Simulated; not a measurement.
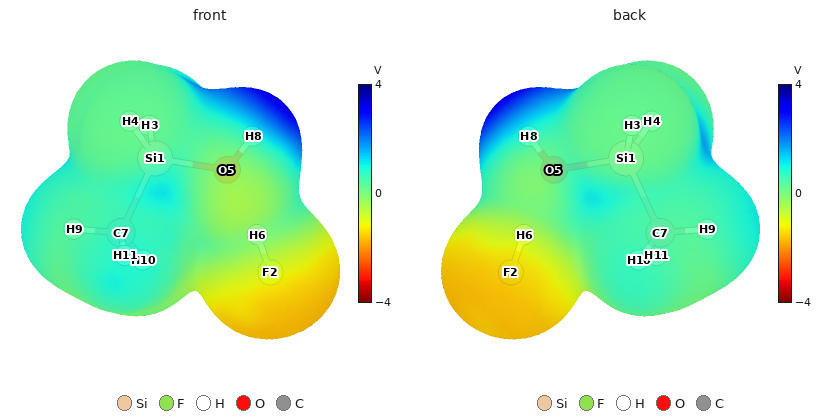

CH6OSi···HF. The molecular electrostatic potential painted on the density surface at 0.002 e/bohr³, seen from the front and from behind; red is negative and blue positive.

The product side of a reaction path; geometry: PBE0-D4/def2-TZVP.

Theory: RKS PBE0-D4/def2-TZVPP.

Input file:

```
crystal:
  periodic: [false, false, false]
  atoms:
    - {symbol: Si, position_ang: [-0.950366, 0.021815, -0.350897]}
    - {symbol: F, position_ang: [2.595349, 0.936992, -0.067617]}
    - {symbol: H, position_ang: [-1.212098, -0.534348, -1.705875]}
    - {symbol: H, position_ang: [-2.246879, 0.471426, 0.223920]}
    - {symbol: O, position_ang: [0.065170, 1.345586, -0.488311]}
    - {symbol: H, position_ang: [1.691099, 1.150398, -0.225851]}
    - {symbol: C, position_ang: [-0.069465, -1.180396, 0.743076]}
    - {symbol: H, position_ang: [-0.213840, 2.078603, -1.039298]}
    - {symbol: H, position_ang: [-0.653253, -2.098177, 0.847953]}
    - {symbol: H, position_ang: [0.907092, -1.434965, 0.325454]}
    - {symbol: H, position_ang: [0.087189, -0.756936, 1.737446]}
basis:
  gaussian: {orbitals: def2-TZVPP}
hamiltonian: {xc: pbe0, dispersion: d4}
output: {orbitals: {seedname: orbitals}}
```

Run with:

```sh
dft run in.yaml --threads 4 --pin off --events-out ev --progress --plain --max-ram 9574MiB
```

### Which sites attract a positive test charge, and which a negative one?

A positive charge is drawn to the negative regions and a negative charge to the positive ones. The most negative region (about −1.7 V) lies over F2, the most positive (about +3.1 V) over H8.

The PBE0-D4/def2-TZVPP run behind this (11 atoms in its input) took 4.4 s of wall time on 4 threads of AMD EPYC. The host was shared with other jobs. The program was a development build.
